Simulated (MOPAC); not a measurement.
Single-point calculation, with input and output: CH₃FOSn

System: CH₃FOSn.
Method: PM3, closed shell, COSMO solvent chloroform (MOPAC 23.2.5).

The geometry: force field.

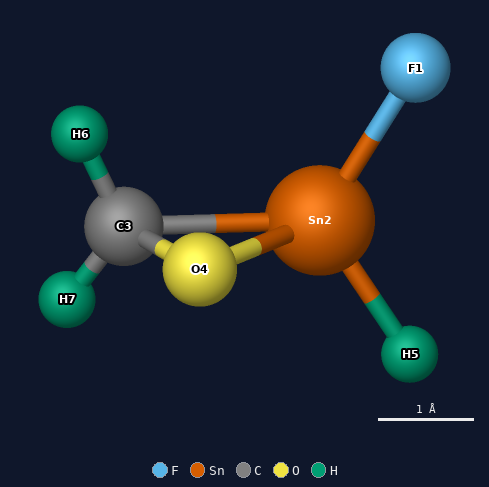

The input geometry (ball-and-stick view, seen at an oblique angle; atoms are numbered from 1 in the order of the input). Sticks mark near contacts. Bond lengths as drawn: C–H 1.06 to 1.13 Å, C–O 1.42 Å, C–Sn 2.12 Å, F–Sn 2.00 Å, H–Sn 1.74 Å and O–Sn 2.08 Å.

**Results in brief**

- outcome: converged
- heat of formation: −37.71 kcal/mol
- basis functions: 19
- HOMO: −9.94 eV
- LUMO: −2.06 eV
- dipole moment: 3.59 D
- hardware: 1 thread of Intel Xeon @ 2.50GHz (Skylake/Cascade Lake), 64 GiB of memory available, shared host
- peak memory: 0.11 GiB

**Remarks**

MOPAC's energies along a path are heats of formation.

**The input (ch3fosn.mop)**
```
PM3 EPS=4.71 PRECISE 1SCF SINGLET AUX(PRECISION=6) THREADS=1
CH3FOSn energy

F      1.425500    -1.938200    -0.906300
Sn    -0.171400    -1.031700    -0.118200
C     -0.168300     1.088900    -0.178300
O      0.574000     0.606000     0.925900
H     -1.118900    -1.966700     1.000900
H      0.574300     1.569900    -0.879100
H     -1.053800     1.603900     0.109400
```

Launch command:
```bash
mopac ch3fosn.mop
```

**Output**
```
MOPAC v23.2.5
PM3 CALCULATION RESULTS

 *  PM3        - The PM3 Hamiltonian to be used
 *  SINGLET    - SPIN STATE DEFINED AS A SINGLET
 *  EPS=4.71   - USE COSMO IMPLICIT SOLVATION MODEL
 *  PRECISE    - TIGHTER CRITERIA TO BE USED
 *  1SCF       - DO 1 SCF AND THEN STOP
 *  THREADS=1  - MULTI-THREADING NOT USED
 *  AUX        - OUTPUT AUXILIARY INFORMATION
PM3 EPS=4.71 PRECISE 1SCF SINGLET AUX(PRECISION=6) THREADS=1
 CH3FOSn energy

   ATOM   CHEMICAL          X               Y               Z
  NUMBER   SYMBOL      (ANGSTROMS)     (ANGSTROMS)     (ANGSTROMS)

     1       F          1.42550000  *  -1.93820000  *  -0.90630000  *
     2      Sn         -0.17140000  *  -1.03170000  *  -0.11820000  *
     3       C         -0.16830000  *   1.08890000  *  -0.17830000  *
     4       O          0.57400000  *   0.60600000  *   0.92590000  *
     5       H         -1.11890000  *  -1.96670000  *   1.00090000  *
     6       H          0.57430000  *   1.56990000  *  -0.87910000  *
     7       H         -1.05380000  *   1.60390000  *   0.10940000  *

          CARTESIAN COORDINATES

    NO.       ATOM           X           Y           Z

     1         F          1.4255     -1.9382     -0.9063
     2        Sn         -0.1714     -1.0317     -0.1182
     3         C         -0.1683      1.0889     -0.1783
     4         O          0.5740      0.6060      0.9259
     5         H         -1.1189     -1.9667      1.0009
     6         H          0.5743      1.5699     -0.8791
     7         H         -1.0538      1.6039      0.1094

           Empirical Formula: C H3 O F Sn  =     7 atoms

      MOLECULAR POINT GROUP   :   C1

 SINGLET STATE CALCULATION

      RHF CALCULATION, NO. OF DOUBLY OCCUPIED LEVELS = 12

 -------------------------------------------------------------------------------
 PM3 EPS=4.71 PRECISE 1SCF SINGLET AUX(PRECISION=6) THREADS=1
 CH3FOSn energy

     1SCF WAS SPECIFIED, SO BFGS WAS NOT USED
     SCF FIELD WAS ACHIEVED

                              PM3 CALCULATION

          FINAL HEAT OF FORMATION =        -37.70601 KCAL/MOL =    -157.76195 KJ/MOL
          VAN DER WAALS AREA      =        112.80 SQUARE ANGSTROMS

          DIELECTRIC ENERGY       =         -0.25417 EV
          COSMO AREA              =        112.80 SQUARE ANGSTROMS
          COSMO VOLUME            =        102.29 CUBIC ANGSTROMS

          IONIZATION POTENTIAL    =          9.935781 EV
          HOMO LUMO ENERGIES (EV) =         -9.936 -2.056
          NO. OF FILLED LEVELS    =         12
          MOLECULAR WEIGHT        =        168.7225         POINT GROUP:  C1

          MOLECULAR DIMENSIONS (Angstroms)

            Atom       Atom       Distance
            H     7    F     1     4.44129
            H     6    H     5     4.10117
            O     4   Sn     2     1.53039

          SCF CALCULATIONS        =          2

          WALL-CLOCK TIME         =      0.016 SECONDS
          COMPUTATION TIME        =      0.010 SECONDS

   ATOM   CHEMICAL          X               Y               Z
  NUMBER   SYMBOL      (ANGSTROMS)     (ANGSTROMS)     (ANGSTROMS)

     1       F          1.42550000  *  -1.93820000  *  -0.90630000  *
     2      Sn         -0.17140000  *  -1.03170000  *  -0.11820000  *
     3       C         -0.16830000  *   1.08890000  *  -0.17830000  *
     4       O          0.57400000  *   0.60600000  *   0.92590000  *
     5       H         -1.11890000  *  -1.96670000  *   1.00090000  *
     6       H          0.57430000  *   1.56990000  *  -0.87910000  *
     7       H         -1.05380000  *   1.60390000  *   0.10940000  *

                             CARTESIAN COORDINATES

   1    F        1.425500000    -1.938200000    -0.906300000
   2   Sn       -0.171400000    -1.031700000    -0.118200000
   3    C       -0.168300000     1.088900000    -0.178300000
   4    O        0.574000000     0.606000000     0.925900000
   5    H       -1.118900000    -1.966700000     1.000900000
   6    H        0.574300000     1.569900000    -0.879100000
   7    H       -1.053800000     1.603900000     0.109400000

           Empirical Formula: C H3 O F Sn  =     7 atoms

      MOLECULAR POINT GROUP   :   C1

                  EIGENVALUES
 -36.74235 -25.14388 -20.05378 -17.22738 -16.53997 -15.88178 -15.75659 -15.64068
 -14.79287 -13.11530 -11.49111  -9.93578  -2.05635  -0.63280   0.18263   0.64166
   3.20204   3.84147   4.22652

              NET ATOMIC CHARGES AND DIPOLE CONTRIBUTIONS

  ATOM NO.   TYPE          CHARGE      No. of ELECS.   s-Pop       p-Pop
    1          F          -0.376677        7.3767     1.69410     5.68258
    2         Sn           0.709934        3.2901     1.17977     2.11030
    3          C           0.072831        3.9272     1.20711     2.72006
    4          O          -0.537203        6.5372     1.87885     4.65836
    5          H          -0.047492        1.0475     1.04749
    6          H           0.089846        0.9102     0.91015
    7          H           0.088761        0.9112     0.91124
 DIPOLE           X         Y         Z       TOTAL
 POINT-CHG.    -4.650     0.616    -1.776     5.015
 HYBRID         1.185    -0.042     1.042     1.579
 SUM           -3.464     0.574    -0.734     3.587

          ATOMIC ORBITAL ELECTRON POPULATIONS

     Atom    s        px        py        pz
    1  F   1.69410   1.82054   1.92598   1.93606
    2 Sn   1.17977   0.68811   0.63381   0.78838
    3  C   1.20711   0.97861   0.81703   0.92442
    4  O   1.87885   1.72025   1.47565   1.46245
    5  H   1.04749
    6  H   0.91015
    7  H   0.91124

 *                    *
 * JOB ENDED NORMALLY *
 *                    *

 TOTAL JOB TIME:             0.02 SECONDS

 == MOPAC DONE ==
```

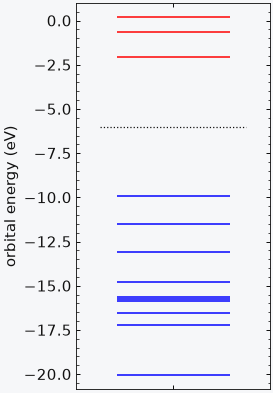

Orbital energies near the frontier; the dotted line parts filled from empty levels, and levels within 0.02 eV of each other stand side by side. Highest filled −9.94 eV, lowest empty −2.06 eV, 7.88 eV apart.
